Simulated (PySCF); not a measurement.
**NMR shielding calculation, with input and output: Si4H4S6**

- system: Si4H4S6 ((HSi)4S6 adamantane)
- method: GIAO PBE0/pcSseg-1 NMR shielding, non-relativistic, gas phase (PySCF 2.14.0)

The geometry comes from this level: PBE0-D3(BJ)/def2-SVP. It belongs to a series of runs on one base structure; here: H, S. Figures and captions count atoms from 1; the log counts them from 0 in places.

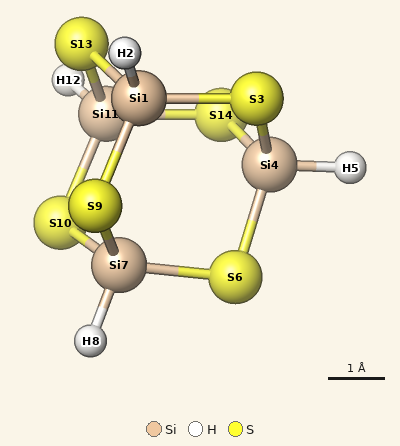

The structure (ball-and-stick view, seen at a tilt; atoms are numbered from 1 in the order of the input). Bond lengths as drawn: H–Si 1.48 Å and S–Si 2.14 to 2.15 Å.

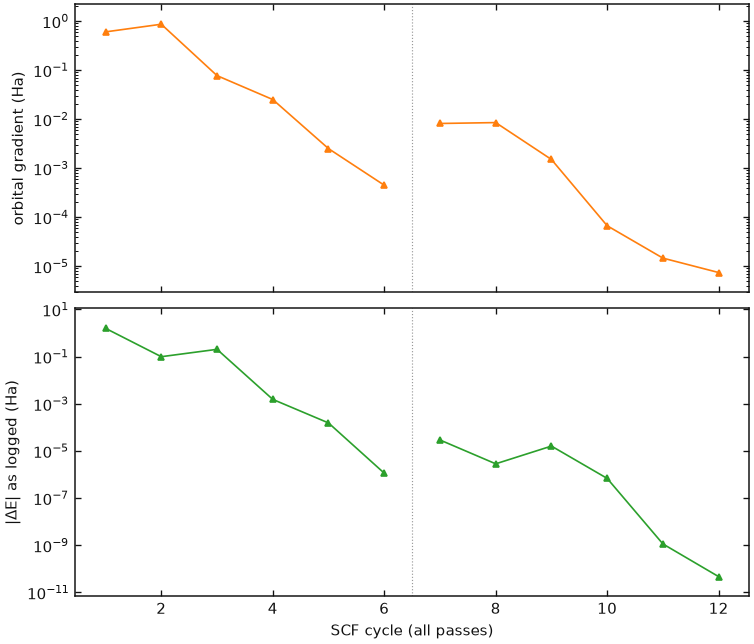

Convergence of the self-consistent field: orbital gradient and size of the energy change against the SCF cycle. The dotted line marks the change from a coarse to the final integration grid. The first 6 cycles use a coarse grid, the final grid takes over at cycle 7, and the field converges after 12 cycles in all.

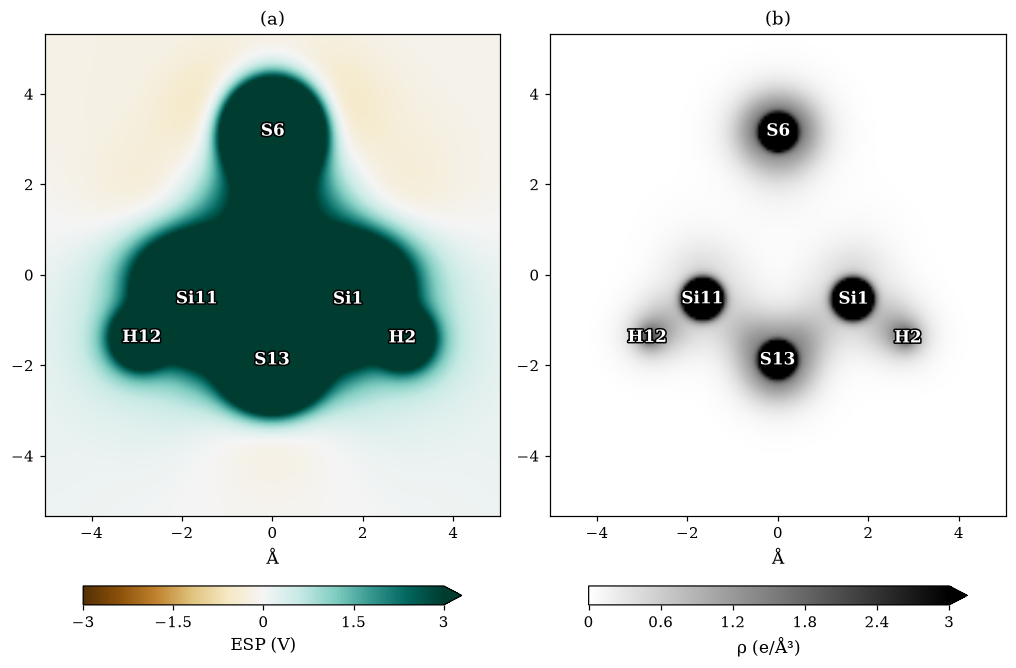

(a) electrostatic potential; (b) electron density on the plane of atoms H12, Si11 and S13. Atoms in the plane: Si, H and S.

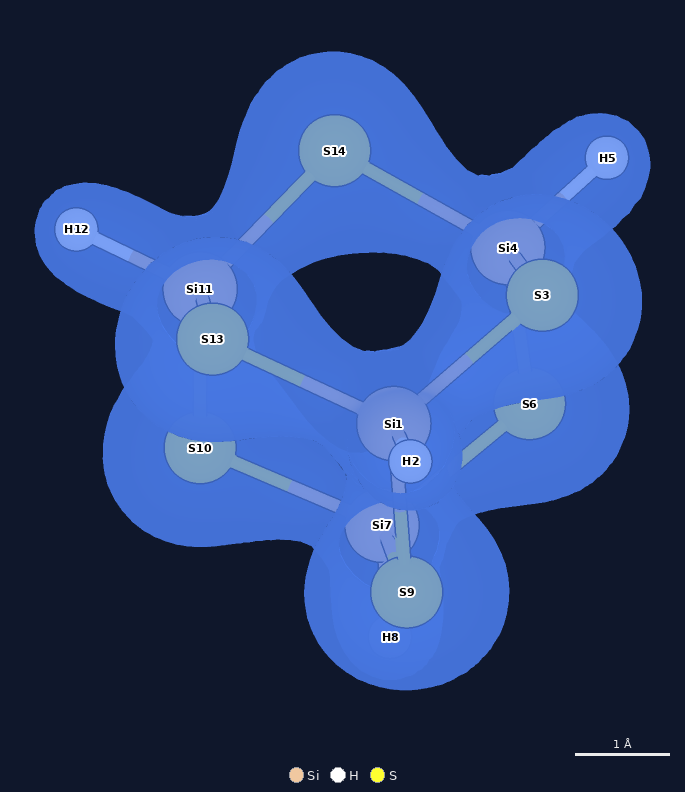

Isosurface of the total electron density at 0.4 e/Å³ (blue), seen from the side. At this value the surface is in one piece. On the grid the lowest density along these lines, outside the cores, is 0.65 e/Å³ (Si–S, 2.14 Å) and 0.82 e/Å³ (Si–H, 1.48 Å).

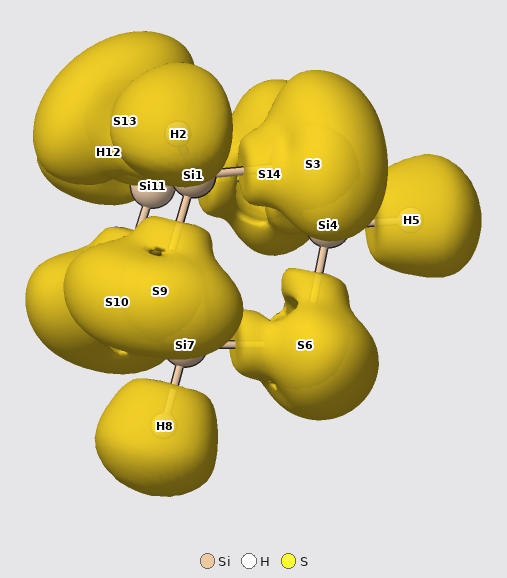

Isosurface of the ELF at 0.75 (yellow), seen at a tilt. Only the valence region is drawn (cores and ρ < 0.01 e/Å³ removed). Values along some short contacts: Si–H (1.48 Å): the ELF climbs to about 1 towards the hydrogen, as it does in any bond to H.

These pictures come from the run below.

Input file
```
{"job": {"kind": "nmr", "xc": "PBE0", "basis": "pcSseg-1"}, "charge": 0, "multiplicity": 1}
Si     1.981705    -0.402487     0.303579
H      3.418667    -0.691517     0.521351
S      0.927351    -1.510455     1.808656
Si    -1.117352    -1.016920     1.384672
H     -1.925770    -1.752605     2.384810
S     -1.548144     1.061986     1.697234
Si    -0.331618     2.005297     0.202059
H     -0.568273     3.460815     0.345357
S      1.768471     1.719975     0.532132
S     -0.934982     1.507863    -1.795847
Si    -0.538751    -0.598750    -1.878478
H     -0.927058    -1.030997    -3.241389
S      1.545806    -1.068580    -1.688885
S     -1.769462    -1.727458    -0.532011
```

The first line tells a small driver script what to run in PySCF; the rest is the geometry in Å.

Launch command:
```bash
OMP_NUM_THREADS=2 python <driver script> task.json out
```

Output
```
coarse grid: 18720 points
cycle   1  E = -3548.2822749357  dE =  1.573e+00  |g| = 6.002e-01  |ddm| = 4.499e+00
cycle   2  E = -3548.1836398969  dE =  9.864e-02  |g| = 8.594e-01  |ddm| = 2.365e+00
cycle   3  E = -3548.3861765554  dE = -2.025e-01  |g| = 7.699e-02  |ddm| = 1.631e+00
cycle   4  E = -3548.3877024583  dE = -1.526e-03  |g| = 2.507e-02  |ddm| = 1.654e-01
cycle   5  E = -3548.3878554942  dE = -1.530e-04  |g| = 2.503e-03  |ddm| = 4.027e-02
cycle   6  E = -3548.3878566296  dE = -1.135e-06  |g| = 4.494e-04  |ddm| = 3.568e-03
final grid: 139672 points
cycle   7  E = -3548.4553104545  dE = -2.899e-05  |g| = 8.144e-03  |ddm| = 4.334e-02
cycle   8  E = -3548.4553076294  dE =  2.825e-06  |g| = 8.491e-03  |ddm| = 2.272e-02
cycle   9  E = -3548.4553236032  dE = -1.597e-05  |g| = 1.503e-03  |ddm| = 1.423e-02
cycle  10  E = -3548.4553242826  dE = -6.793e-07  |g| = 6.692e-05  |ddm| = 2.758e-03
cycle  11  E = -3548.4553242837  dE = -1.129e-09  |g| = 1.465e-05  |ddm| = 1.173e-04
cycle  12  E = -3548.4553242837  dE = -4.638e-11  |g| = 7.446e-06  |ddm| = 3.554e-05
converged SCF energy = -3548.4553242837

GIAO shielding tensors (ppm)
atom      isotropic    diamagn.    paramagn.     s11        s22        s33       span
  0 Si     349.264     877.157    -527.893    296.027    375.671    376.095     80.068
  1 H       25.320      26.838      -1.518     21.902     21.917     32.141     10.239
  2 S      599.985    1058.679    -458.694    420.343    573.620    805.993    385.650
  3 Si     349.169     877.144    -527.975    295.795    375.720    375.993     80.199
  4 H       25.321      26.835      -1.514     21.908     21.913     32.141     10.233
  5 S      599.682    1058.671    -458.988    419.736    573.519    805.792    386.056
  6 Si     349.225     877.153    -527.929    295.964    375.750    375.960     79.996
  7 H       25.321      26.841      -1.519     21.908     21.913     32.143     10.236
  8 S      599.707    1058.693    -458.986    419.930    574.093    805.099    385.168
  9 S      600.302    1058.688    -458.386    420.809    574.196    805.900    385.091
 10 Si     349.342     877.162    -527.821    296.113    375.752    376.160     80.047
 11 H       25.323      26.843      -1.521     21.905     21.919     32.145     10.240
 12 S      600.571    1058.691    -458.119    421.371    574.140    806.203    384.831
 13 S      600.096    1058.682    -458.586    420.439    574.312    805.537    385.098
```

Summary

- outcome: converged
- total energy: −3548.455324 hartree
- HOMO: −7.87 eV
- LUMO: −2.06 eV
- dipole moment: 0.01 D
- isotropic shielding, Si: 349.2 to 349.3 ppm
- isotropic shielding, H: 25.3 ppm
- isotropic shielding, S: 599.7 to 600.6 ppm
- hardware: 2 CPU threads, shared host
- wall time: 57 s (CPU time 2.2 min)
- peak memory: 2.4 GiB

Hardware: 2 threads of Intel Xeon Platinum 8581C. The machine was shared with other jobs.
